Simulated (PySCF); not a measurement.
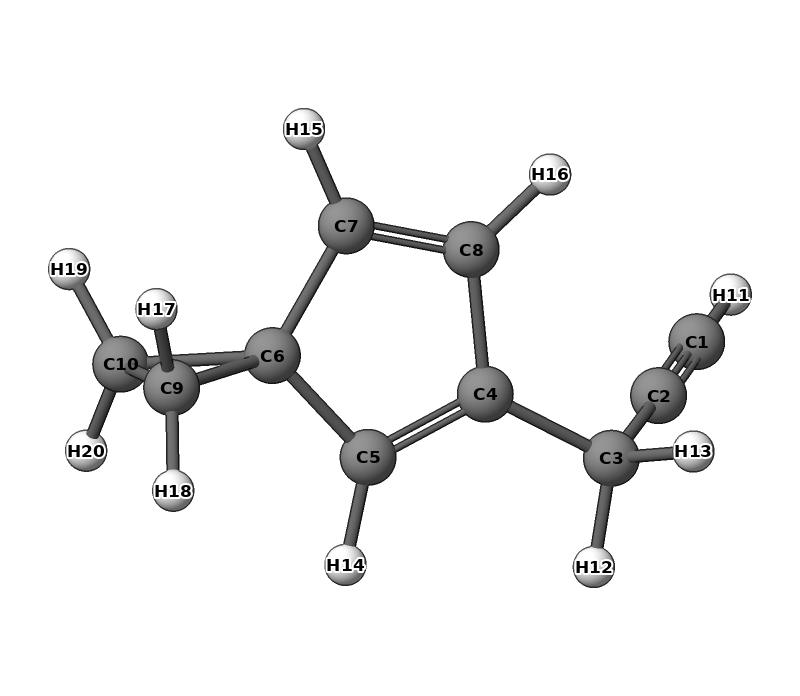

The questions are on isotropic NMR shieldings of the H atoms. The computed structure is the end point of a PBE0-D3(BJ)/def2-SVP optimisation. No frequency run is at hand to confirm it as a minimum. Method: GIAO WP04/pcSseg-1 NMR shielding, non-relativistic, gas phase (PySCF 2.14.0).

List the isotropic NMR shieldings of the H atoms.

```json
{"atom": "H11", "σ (ppm)": "29.91"}
{"atom": "H12", "σ (ppm)": "28.50"}
{"atom": "H13", "σ (ppm)": "28.42"}
{"atom": "H14", "σ (ppm)": "25.98"}
{"atom": "H15", "σ (ppm)": "25.65"}
{"atom": "H16", "σ (ppm)": "25.09"}
{"atom": "H17", "σ (ppm)": "30.15"}
{"atom": "H18", "σ (ppm)": "30.17"}
{"atom": "H19", "σ (ppm)": "30.12"}
{"atom": "H20", "σ (ppm)": "30.15"}
```

Timing: the WP04/pcSseg-1 NMR shielding run behind this (20 atoms in its input) took 50 s on one thread (processor not recorded).
